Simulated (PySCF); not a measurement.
## Electronic structure of C7H4O2 (SMILES C#Cc1coccc1=O) in real space

```yaml
atoms:
  - { symbol: C, position_ang: [2.8356, 0.4137, 0.3330] }
  - { symbol: C, position_ang: [1.6362, 0.2296, 0.3248] }
  - { symbol: C, position_ang: [0.2840, 0.0057, 0.2824] }
  - { symbol: C, position_ang: [-0.5083, 1.0149, 0.5957] }
  - { symbol: O, position_ang: [-1.8245, 1.0784, 0.4597] }
  - { symbol: C, position_ang: [-2.5029, -0.0106, -0.0070] }
  - { symbol: C, position_ang: [-1.8033, -1.1440, -0.3333] }
  - { symbol: C, position_ang: [-0.3523, -1.2536, -0.3079] }
  - { symbol: O, position_ang: [0.1533, -2.2301, -0.8393] }
  - { symbol: H, position_ang: [3.7654, 0.8892, 0.2668] }
  - { symbol: H, position_ang: [-0.2326, 2.0572, 0.7769] }
  - { symbol: H, position_ang: [-3.5530, 0.2116, -0.1724] }
  - { symbol: H, position_ang: [-2.4297, -1.8650, -0.8114] }
```

Geometry: GFN2-xTB, MD frame at 250 fs, 400 K.

The calculation used PySCF 2.14.0, PBE0/pcSseg-1, SCF density, gas phase, non-relativistic.

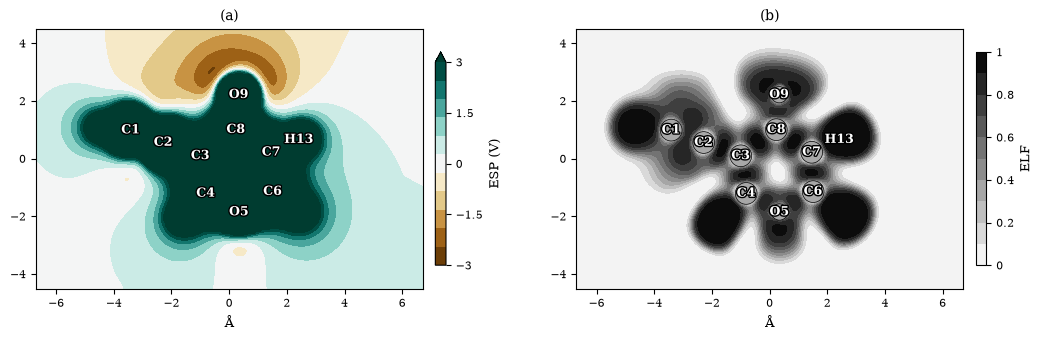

Figure 1. (a) molecular electrostatic potential; (b) ELF on the plane of atoms C3, C8 and C7. Grey discs cover the atomic cores in the ELF map.

Q: Read the bonding off the picture.

A: The section cuts through C, O and H sites.
C–C (1.21 Å): the ELF peaks at about 0.85 between the atoms (a short, multiple covalent bond).
C–O (1.22 Å): the ELF peaks at about 0.85 between the atoms (a short, multiple covalent bond).
C–H (1.07 Å): the ELF climbs to about 1 towards the hydrogen, as it does in any bond to H; a covalent bond by its length.
C–C (1.32 Å): the ELF peaks at about 0.95 between the atoms; a short, multiple covalent bond.
C–O (1.32 Å): the ELF peaks at about 0.90 between the atoms (a polar covalent bond).
The ELF also peaks beside O5 and O9, away from the bonds: lone-pair regions.
In this plane, outside the dense part of the molecule, the potential is most negative (−2.5 V) near O9.

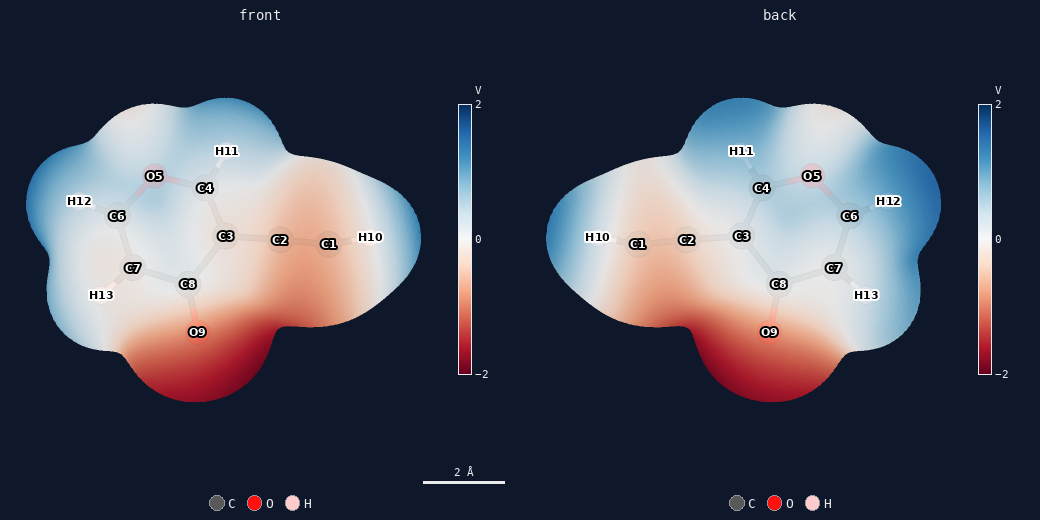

Figure 2. The molecular electrostatic potential painted on the density surface at 0.001 e/bohr³, seen from the front and from behind; the colour scale runs from red (negative) to blue (positive).

Q: Where is the surface potential most negative and most positive?

A: The most negative region (about −1.9 V) lies over O9, the most positive (about +1.5 V) over H12. O9 is a likely acceptor of a hydrogen bond.

Q: What dipole moment does the calculation give?

A: Its dipole moment is 4.30 D.

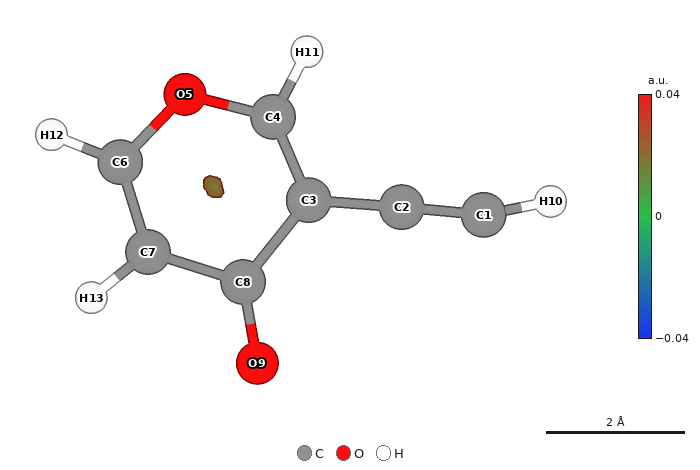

Figure 3. Non-covalent interaction (NCI) plot: the surface where the reduced density gradient is 0.5, for densities under 0.05 a.u., coloured by sign(λ₂)ρ; seen across its widest extent.

Q: Identify the weak interactions.

A: Inside the ring or cage of C3, C4, O5, C6, C7 and C8: steric crowding (red).

Cost: the PBE0/pcSseg-1 NMR shielding run behind this (13 atoms in its input) took 22 s of wall time on one thread of Arm Neoverse V2, with a peak memory of 0.76 GiB. The host was shared with other jobs, which can slow a run.
